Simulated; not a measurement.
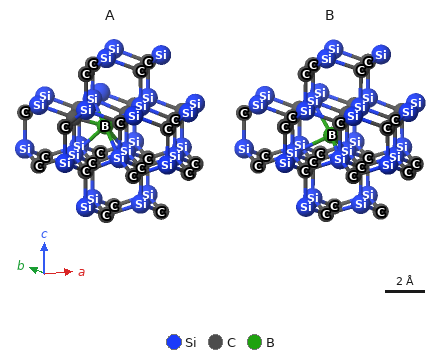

Two geometries of a defect cell of composition Si$_{48}$C$_{48}$B (cell charge −1), drawn at one scale. One is the start of a relaxation, the other its converged end. The picture is a ball-and-stick view of the atoms within 5.0 Å of the atom that moves most (axes of the cell of the calculation (origin shifted)), seen slightly off an axis.

Level of theory: DFT, PBEsol, PAW, plane waves. Set-up: plane-wave cutoff 420 eV; k-point mesh 1 × 1 × 1; mesh shifted by (0.25, 0.25, 0.25); collinear spin; atoms relaxed in a fixed cell; force threshold 0.03 eV/Å; at most 80 steps.

Question: Which of the two is the end point?

Answer: Structure A is the relaxed one. Over 9 geometry steps the energy falls by 4.300 eV per cell of the calculation. Largest force component: 7.2 eV/Å at the start, 0.025 eV/Å at the end. The B atom moves most: 0.60 Å roughly along [−2 1 3]. By element the largest moves are B 0.60 Å, Si 0.19 Å, C 0.13 Å. The lattice vectors keep their values. Among the contacts that change: B–C 2.255 → 1.661 Å, B–Si 1.627 → 2.113 Å, B–C 2.222 → 2.635 Å, B–Si 2.712 → 2.379 Å. Bond angles that change, for instance: C–Si–B 136.5° → 118.9°, Si–B–Si 103.2° → 85.7°, C–Si–B 64.7° → 79.8°. The program noted that the starting moments weren't kept.

Limits of the set-up: the cell is charged, on a uniform background, and energies carry no finite-size correction.

Timing: the PBEsol relaxation behind this (97 atoms in its input) took 9.3 s on one NVIDIA GB200 GPU, with 8 threads of Arm Neoverse V2. Command: `dft run in.yaml --threads 8 --pin off --max-ram 118750MiB --runs-dir r --events-out ev --progress --plain --backend cuda --devices 0, --max-vram 170GiB`. The host was shared, so the time is rough. The program was a development build.
